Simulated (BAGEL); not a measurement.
# C2H7NSi (SMILES C=NC[SiH3]): RI-MP2/cc-pVDZ (density fitting with cc-pvqz-jkfit)

What is the energy change on altering one bond length of C2H7NSi at RI-MP2/cc-pVDZ (density fitting with cc-pvqz-jkfit)? 

The results are computed with BAGEL 1.2.2.

2 further runs of the same task are left out: 2 set aside as unsound or not needed.

### Step 1. The system as given

The species is C2H7NSi (11 atoms), meant as a singlet with charge 0. As SMILES, `C=NC[SiH3]`. The shape is that of a PBE0-D4/def2-TZVP optimisation. This is one conformer, not always the lowest.

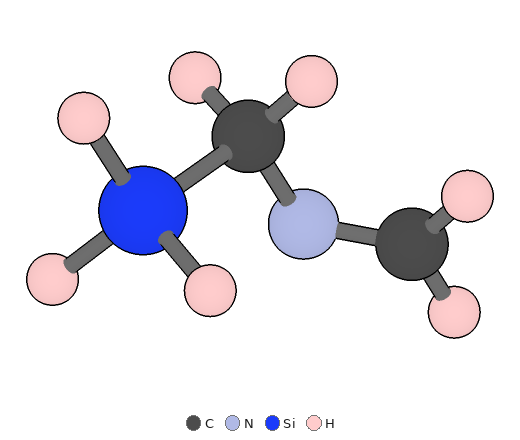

Viewed from a chosen angle; carbon dark grey, nitrogen light blue, silicon blue, hydrogen pink.

### Step 2. The energy at RI-MP2/cc-pVDZ (density fitting with cc-pvqz-jkfit)

input.json reads:

```json
{ "bagel" : [

{
  "title" : "molecule",
  "basis" : "cc-pvdz.json",
  "df_basis" : "cc-pvqz-jkfit",
  "angstrom" : true,
  "geometry" : [
    { "atom" : "C", "xyz" : [      -0.639400,       1.869300,       0.363900 ] },
    { "atom" : "N", "xyz" : [      -0.998600,       0.713100,       0.018000 ] },
    { "atom" : "C", "xyz" : [      -0.299000,      -0.417000,       0.562600 ] },
    { "atom" : "Si", "xyz" : [       0.706300,      -1.257400,      -0.802700 ] },
    { "atom" : "H", "xyz" : [      -1.145900,       2.733500,      -0.063200 ] },
    { "atom" : "H", "xyz" : [       0.166900,       2.059000,       1.086600 ] },
    { "atom" : "H", "xyz" : [      -1.029900,      -1.151400,       0.917900 ] },
    { "atom" : "H", "xyz" : [       0.365200,      -0.161700,       1.404500 ] },
    { "atom" : "H", "xyz" : [       1.729600,      -0.311300,      -1.319900 ] },
    { "atom" : "H", "xyz" : [      -0.179800,      -1.683000,      -1.914500 ] },
    { "atom" : "H", "xyz" : [       1.389900,      -2.450100,      -0.232400 ] }
  ]
},

{
  "title" : "hf"
},

{
  "title" : "mp2",
  "ncore" : 8
}

]}
```

The basis set cc-pVDZ is read from a file made from the Basis Set Exchange's data (not shown).

On the command line:

```
BAGEL_NUM_THREADS=1 BAGEL input.json > input.out
```

What it wrote:

```text
* using 1 threads per process

  ===============================================================
  ===============================================================

  *** Geometry ***

  { "atom" : "C", "xyz" : [     -1.208291,      3.532465,      0.687671 ] },
  { "atom" : "N", "xyz" : [     -1.887081,      1.347564,      0.034015 ] },
  { "atom" : "C", "xyz" : [     -0.565028,     -0.788016,      1.063160 ] },
  { "atom" : "Si", "xyz" : [      1.334714,     -2.376142,     -1.516883 ] },
  { "atom" : "H", "xyz" : [     -2.165437,      5.165566,     -0.119431 ] },
  { "atom" : "H", "xyz" : [      0.315395,      3.890946,      2.053376 ] },
  { "atom" : "H", "xyz" : [     -1.946229,     -2.175831,      1.734580 ] },
  { "atom" : "H", "xyz" : [      0.690128,     -0.305569,      2.654120 ] },
  { "atom" : "H", "xyz" : [      3.268470,     -0.588272,     -2.494250 ] },
  { "atom" : "H", "xyz" : [     -0.339773,     -3.180409,     -3.617881 ] },
  { "atom" : "H", "xyz" : [      2.626530,     -4.630018,     -0.439172 ] },

  Number of auxiliary basis functions:      823

  Since a DF basis is specified, we compute 2- and 3-index integrals:
    o Being stored without compression. Storage requirement is 0.059 GB

  Number of basis functions:       95
  Number of electrons      :       40

    * METHOD: MOLECULE                             1.14

  *** RHF ***

  === Nuclear Repulsion ===
   156.4613242673

      * DIIS with orbital gradients will be used.

  === RHF iteration (cc-pvdz.json) ===
      0       -423.01184954          0.01268917           0.17
      1       -423.12422483          0.00788345           0.17
      2       -423.15911665          0.00183144           0.21
      3       -423.16213446          0.00048331           0.17
      4       -423.16232311          0.00011829           0.18
      5       -423.16234780          0.00004714           0.17
      6       -423.16235212          0.00001778           0.17
      7       -423.16235267          0.00000567           0.17
      8       -423.16235272          0.00000179           0.17
      9       -423.16235272          0.00000047           0.17
     10       -423.16235272          0.00000014           0.17
     11       -423.16235272          0.00000007           0.17
     12       -423.16235272          0.00000002           0.18
     13       -423.16235272          0.00000001           0.17
    * SCF iteration converged.

    * Permanent dipole moment:
           (   -0.318649,    -0.252491,    -0.498497) a.u.

    * METHOD: HF                                   2.81

  *** RHF ***

  === Nuclear Repulsion ===
   156.4613242673

      * DIIS with orbital gradients will be used.

  === RHF iteration (cc-pvdz.json) ===
      0       -423.16235272          0.00000000           0.17
    * SCF iteration converged.

    * Permanent dipole moment:
           (   -0.318649,    -0.252491,    -0.498497) a.u.

  === DF-MP2 calculation ===

    * freezing 8 orbitals
    * 3-index integral transformation done
    * assembly done

      MP2 correlation energy:   -0.5437085653      0.11

      MP2 total energy:       -423.7060612887

    * METHOD: MP2                                  0.48

  ===============================================================
```

It took 4.8 s on 1 thread of Intel Xeon Platinum 8259CL at 2.50GHz (Skylake/Cascade Lake), shared host; peak memory 0.2 GiB.

### Step 3. The distorted shape at the same level

input.json reads:

```json
{ "bagel" : [

{
  "title" : "molecule",
  "basis" : "cc-pvdz.json",
  "df_basis" : "cc-pvqz-jkfit",
  "angstrom" : "true",
  "geometry" : [
    { "atom" : "C", "xyz" : [   -0.506460,    1.933152,    0.530701 ] },
    { "atom" : "N", "xyz" : [   -0.865660,    0.776952,    0.184801 ] },
    { "atom" : "C", "xyz" : [   -0.166060,   -0.353148,    0.729401 ] },
    { "atom" : "Si", "xyz" : [    0.839240,   -1.193548,   -0.635899 ] },
    { "atom" : "H", "xyz" : [   -1.012960,    2.797352,    0.103601 ] },
    { "atom" : "H", "xyz" : [    0.299840,    2.122852,    1.253401 ] },
    { "atom" : "H", "xyz" : [   -0.896960,   -1.087548,    1.084701 ] },
    { "atom" : "H", "xyz" : [    0.498140,   -0.097848,    1.571301 ] },
    { "atom" : "H", "xyz" : [    1.862540,   -0.247448,   -1.153099 ] },
    { "atom" : "H", "xyz" : [   -0.179800,   -1.683000,   -1.914500 ] },
    { "atom" : "H", "xyz" : [    1.522840,   -2.386248,   -0.065599 ] }
  ]
},
{ "title" : "hf" },
{ "title" : "mp2", "ncore" : 8 }

]}
```

The basis set cc-pVDZ is read from a file made from the Basis Set Exchange's data (not shown).

On the command line:

```
BAGEL_NUM_THREADS=1 BAGEL input.json > input.out
```

What it wrote:

```text
* using 1 threads per process

  ===============================================================
  ===============================================================

  *** Geometry ***

  { "atom" : "C", "xyz" : [     -0.957071,      3.653128,      1.002880 ] },
  { "atom" : "N", "xyz" : [     -1.635860,      1.468226,      0.349223 ] },
  { "atom" : "C", "xyz" : [     -0.313808,     -0.667353,      1.378368 ] },
  { "atom" : "Si", "xyz" : [      1.585934,     -2.255479,     -1.201675 ] },
  { "atom" : "H", "xyz" : [     -1.914217,      5.286229,      0.195778 ] },
  { "atom" : "H", "xyz" : [      0.566615,      4.011609,      2.368585 ] },
  { "atom" : "H", "xyz" : [     -1.695009,     -2.055168,      2.049788 ] },
  { "atom" : "H", "xyz" : [      0.941348,     -0.184906,      2.969329 ] },
  { "atom" : "H", "xyz" : [      3.519690,     -0.467609,     -2.179041 ] },
  { "atom" : "H", "xyz" : [     -0.339773,     -3.180409,     -3.617881 ] },
  { "atom" : "H", "xyz" : [      2.877751,     -4.509355,     -0.123964 ] },

  Number of auxiliary basis functions:      823

  Since a DF basis is specified, we compute 2- and 3-index integrals:
    o Being stored without compression. Storage requirement is 0.059 GB

  Number of basis functions:       95
  Number of electrons      :       40

    * METHOD: MOLECULE                             1.08

  *** RHF ***

  === Nuclear Repulsion ===
   155.6259711897

      * DIIS with orbital gradients will be used.

  === RHF iteration (cc-pvdz.json) ===
      0       -422.99905043          0.01264330           0.17
      1       -423.11112521          0.00788136           0.17
      2       -423.14618701          0.00181105           0.17
      3       -423.14916391          0.00048284           0.17
      4       -423.14935098          0.00011638           0.17
      5       -423.14937451          0.00004629           0.19
      6       -423.14937869          0.00001790           0.17
      7       -423.14937924          0.00000565           0.17
      8       -423.14937929          0.00000178           0.17
      9       -423.14937929          0.00000044           0.18
     10       -423.14937929          0.00000013           0.19
     11       -423.14937929          0.00000005           0.17
     12       -423.14937929          0.00000002           0.19
     13       -423.14937929          0.00000001           0.22
    * SCF iteration converged.

    * Permanent dipole moment:
           (   -0.397333,    -0.312917,    -0.621624) a.u.

    * METHOD: HF                                   2.89

  *** RHF ***

  === Nuclear Repulsion ===
   155.6259711897

      * DIIS with orbital gradients will be used.

  === RHF iteration (cc-pvdz.json) ===
      0       -423.14937929          0.00000000           0.17
    * SCF iteration converged.

    * Permanent dipole moment:
           (   -0.397333,    -0.312917,    -0.621624) a.u.

  === DF-MP2 calculation ===

    * freezing 8 orbitals
    * 3-index integral transformation done
    * assembly done

      MP2 correlation energy:   -0.5442300927      0.11

      MP2 total energy:       -423.6936093872

    * METHOD: MP2                                  0.48

  ===============================================================
```

Wall time 4.8 s (1 thread of Intel Xeon Platinum 8259CL at 2.50GHz (Skylake/Cascade Lake), shared host); peak memory 0.2 GiB.

### Step 4. Outcome

Level: RI-MP2/cc-pVDZ (density fitting with cc-pvqz-jkfit), 8 core orbitals frozen.

| quantity | value |
| --- | --- |
| first shape: total energy | -423.70606 Eh |
| first shape: correlation energy (8 core orbitals frozen) | -543.7 mEh |
| distorted shape: total energy | -423.69361 Eh |
| distorted shape: correlation energy (8 core orbitals frozen) | -544.2 mEh |
| energy change with the Si4–H10 bond stretched from 1.484 to 1.707 Å | 0.339 eV |

What this shows: With the Si4–H10 bond stretched from 1.484 to 1.707 Å the energy rises by 0.34 eV (32.7 kJ/mol). The first shape isn't relaxed at this level, so the change isn't measured from a minimum.
